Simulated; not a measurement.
# KNb3: from a guess to a relaxed structure, part 2 of 2

The task: take a trial cell of KNb3 to zero force and stress.

DFT PBE, scalar-relativistic, plane waves, PAW. Earlier steps stand in the parts before.

## Step 4: Spin check on a coarse mesh

File input.yaml:

```yaml
crystal:
  lattice:
    - [4.369762499, 0.0, 0.0]
    - [0.0, 4.369762499, 0.0]
    - [0.0, 0.0, 4.369762499]
  atoms:
    - { symbol: K, position: [0.0, 0.0, 0.0] }
    - { symbol: Nb, position: [0.0, 0.5, 0.5], spin: 1.0 }
    - { symbol: Nb, position: [0.5, 0.0, 0.5], spin: 1.0 }
    - { symbol: Nb, position: [0.5, 0.5, 0.0], spin: 1.0 }
basis:
  ecutwfc: 420
kpoints:
  mp_grid: { grid: [4, 4, 4] }
hamiltonian:
  xc: pbe
scf:
  occupations: { method: gaussian, width: 0.1 }
  lower_state_search: "off"
output:
  forces: true
  stress: true
  eigenvalues: true
  populations: true
magnetization:
  spin_polarized: true
```

On the command line:

```console
$ dft run input.yaml --threads 1 --pin off --max-ram 2048MiB --backend cpu --events-out ev --progress --plain --runs-dir out
```

Output, shortened:

```text
[...]
SCF converged after 16 iterations
Magnetization: 0.0000 μB (24.0000 up, 24.0000 down)
Absolute magnetization: 0.0000 μB (∫|ρ↑−ρ↓|, with the PAW one-centre terms)
Spin contamination: 0.0000 ħ² per cell (⟨S²⟩ above its minimum at these occupations)
Per-site moments (μB) at R_I (Å): [(7.663661499308261e-7, 1.2745790867772495), (3.2338653073723062e-6, 1.2745790867772495), (3.233865307773631e-6, 1.2745790867772495), (3.233865307460736e-6, 1.2745790867772495)]
Free energy (F): -15188.613730 eV
[...]
E sigma→0 (E₀):  -15188.601617 eV
Entropy (-TS):   -0.024226 eV (-6.056 meV/atom)
Fermi energy:    13.994630 eV
[...]
--- Forces (eV/Å), atoms counted from 1 ---
  atom   1  K     -0.00000000    -0.00000000     0.00000000
  atom   2  Nb     0.00000000    -0.00000000    -0.00000000
  atom   3  Nb     0.00000000    -0.00000000     0.00000000
  atom   4  Nb    -0.00000000    -0.00000000    -0.00000000
[...]
--- Stress (GPa, compression-positive) ---
        0.076634       0.000000       0.000000
        0.000000       0.076634       0.000000
        0.000000       0.000000       0.076634
  P = ⅓ Tr σ = 0.0766 GPa (0.766 kbar)
--- Band table (eV; the first three rows and the last of 20) ---
[...]
--- Löwdin populations: 4 sites ---
  site symbol       q [e]    m [muB]
     0      K      8.3756     0.0000
     1     Nb     13.0938     0.0000
     2     Nb     13.0938     0.0000
     3     Nb     13.0938     0.0000
  spilling = 0.007145 (of n_electrons = 48.000000)
```

Run time: 6.9 s. Hardware: 1 thread of Arm Neoverse V1, shared host; peak memory 0.33 GiB.

Per atom:

```
atom  Löwdin electrons
  K1              8.38
 Nb2             13.09
 Nb3             13.09
 Nb4             13.09
```

The Löwdin counts miss 0.34 of the 48 electrons, which the atomic orbitals do not span, so they are no charges.

The same cell is solved with trial moments on Nb. The largest site moment that stays is 0.00 μB and the cell's total 0.00 μB. The workflow keeps spin only above 0.25 μB on a site, so the next run goes without spin.

## Step 5: Relaxation on the finer mesh

The end of the coarse run is made exact in the group found at a tolerance of 0.06 Å and reduced to its primitive cell.

File input.yaml:

```yaml
crystal:
  lattice:
    - [4.369762499, 0.0, 0.0]
    - [0.0, 4.369762499, 0.0]
    - [0.0, 0.0, 4.369762499]
  atoms:
    - { symbol: K, position: [0.0, 0.0, 0.0] }
    - { symbol: Nb, position: [0.0, 0.5, 0.5] }
    - { symbol: Nb, position: [0.5, 0.0, 0.5] }
    - { symbol: Nb, position: [0.5, 0.5, 0.0] }
basis:
  ecutwfc: 420
kpoints:
  mp_grid: { grid: [10, 10, 10] }
hamiltonian:
  xc: pbe
scf:
  occupations: { method: gaussian, width: 0.1 }
output:
  forces: true
  stress: true
  eigenvalues: true
  write_density: true
  write_potential: true
  elf: true
  volumetric_format: npy
relax:
  adjacent_minimum: "off"
  f_tol: 0.01
  max_steps: 80
  cell: { stress_tol: 0.05 }
```

On the command line:

```console
$ dft run input.yaml --threads 1 --pin off --max-ram 2048MiB --backend cpu --events-out ev --progress --plain --runs-dir out
```

Output, shortened:

```text
Warning: RAYON_NUM_THREADS=1 ignored (pool sized by the plan → 1); use --threads N
[...]
[... 4 set-up lines as earlier in the session ...]
[...]
Crystal: 4 atoms, lattice volume = 83.440 Å³
Basis set: ecut = 420 eV, 1647 PW (Γ), exchange–correlation on 60×60×60 points (8 copies of the dense FFT grid, shifted against one another)
Bands: 29, of which v1, the nominal top of the filled ones, is band 24 counted from 1 (23 counted from 0)
[... 1 set-up line as earlier in the session ...]
Space group: Pm-3m (ITA 221), of the structure as read, at distance tolerance 4.4e-5 Å
k-points: 56 of 1000
[...]
SCF iter   1: F=—  HF=-15188.611206 eV  |F-HF|=—  |Δ(HF+E_count)|=         —  Δρ=6.75e-3  dr2=4.11e-2  ethr=1.77e-3  ⟨swp⟩=4.9  Hψ=6564  notcnv=0
[...]
  atom   4  Nb    -0.00000000     0.00000000    -0.00000000
[...]
--- Stress (GPa, compression-positive) ---
       -0.002684       0.000000      -0.000000
        0.000000      -0.002684      -0.000000
       -0.000000      -0.000000      -0.002684
  P = ⅓ Tr σ = -0.0027 GPa (-0.027 kbar)
--- Band table (eV; the first three rows and the last of 56) ---
[...]
--- Relaxed structure (3 steps of the walk, 2 accepted, 1 SCFs on fresh bases) ---
  F+E_penalty+E_count = -15188.59832081 eV   max|allowed force component| = 3.353e-30 eV/Å   (the final SCF, on the basis selected at the relaxed cell)
  cell:  # Å, volume = 83.8240 Å³
    - [4.376459052305199, -1.925929944387236e-34, -1.2839532962581572e-34]
    - [-2.246918268451775e-34, 4.376459052305199, 0.0]
    - [6.419766481290786e-35, 0.0, 4.376459052305199]
  atoms:
    - { symbol: K, position: [-5.031513469868883e-47, -4.175529850513597e-49, -3.757976865462236e-48] }
    - { symbol: Nb, position: [-8.559528984070257e-48, 0.5, 0.5] }
    - { symbol: Nb, position: [0.5, -3.755234417679535e-48, 0.5] }
    - { symbol: Nb, position: [0.5, 0.5, 1.256199413743332e-48] }
```

It took 32 s on 1 thread of Arm Neoverse V1, shared host; peak memory 0.4 GiB.

The steps of the relaxation:

```
step  energy from step 1 (eV/cell)  largest force component (eV/Å)  pressure (GPa)  volume (Å³)
   1                        0.0000                          0.0000            0.40        83.44
   2                        0.0001                          0.0000           -0.40        84.22
   3                       -0.0004                          0.0000            0.00        83.82
   4                       -0.0005                          0.0000            0.00        83.82
```

Step 1 is the start. Step 4 repeats the geometry before it on a plane-wave basis chosen anew for that cell, so its energy need not be comparable with the rows above. Step 2 was tried and not accepted.

|  | before | after | change |
| --- | --- | --- | --- |
| a (Å) | 4.370 | 4.376 | +0.2 % |
| b (Å) | 4.370 | 4.376 | +0.2 % |
| c (Å) | 4.370 | 4.376 | +0.2 % |
| volume (Å³/atom) | 20.86 | 20.96 | +0.5 % |
| shortest distance (Å) | 3.090 | 3.095 | +0.2 % |
| space group (0.01 Å) | Pm-3m | Pm-3m | same |

Forces and stress were held to the start's 48 operations: a distortion of lower symmetry was not tested.

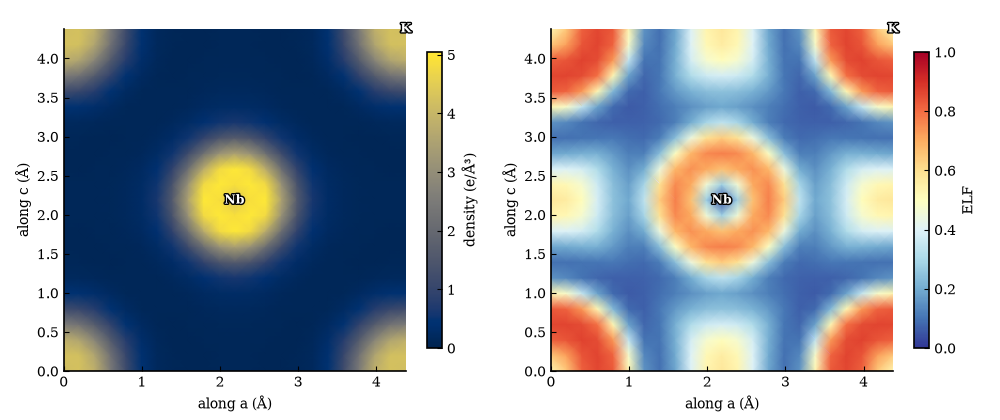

Density (left) and ELF (right) in a lattice plane of the grid's cell (edges 4.38 and 4.38 Å, at 1.000 of the third edge), which holds K and Nb. Only atoms in the plane are labelled. Both are smooth fields of the valence electrons: close to the nuclei they are not physical.

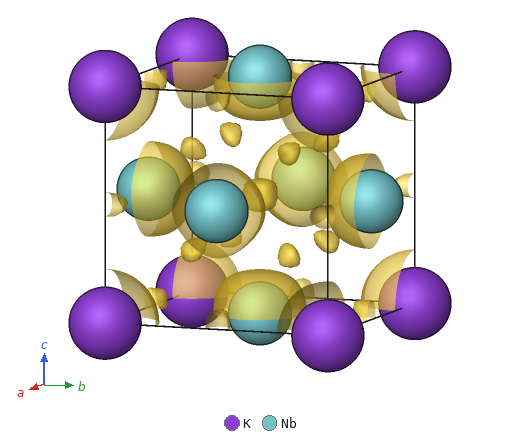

Surface of ELF = 0.52, drawn in one cell.

Outside the cores ELF peaks at 0.58 between the atoms, 2.2 Å from K.

## Step 6: What came out

The summary covers parts 1 to 2. Changes of volume or cell count from the first structure of part 1.

```
                              quantity                                                                      value
symmetry at the end (tolerance 0.05 Å)                                                space group Pm-3m (No. 221)
                     conventional cell  a = 4.376 Å, b = 4.376 Å, c = 4.376 Å, α = 90.00°, β = 90.00°, γ = 90.00°
                                volume                                                              20.96 Å³/atom
              energy over the elements                                                              +1.51 eV/atom
                       gap on the mesh                                                               none (metal)
```

The space group Pm-3m (No. 221) is kept, and the volume per atom grows by 8.5 % from the first guess. The formation energy is positive, so the separate elements lie lower. No finished test with a distortion of lower symmetry is shown, so the end may be a saddle point. Other magnetic orders were not searched.
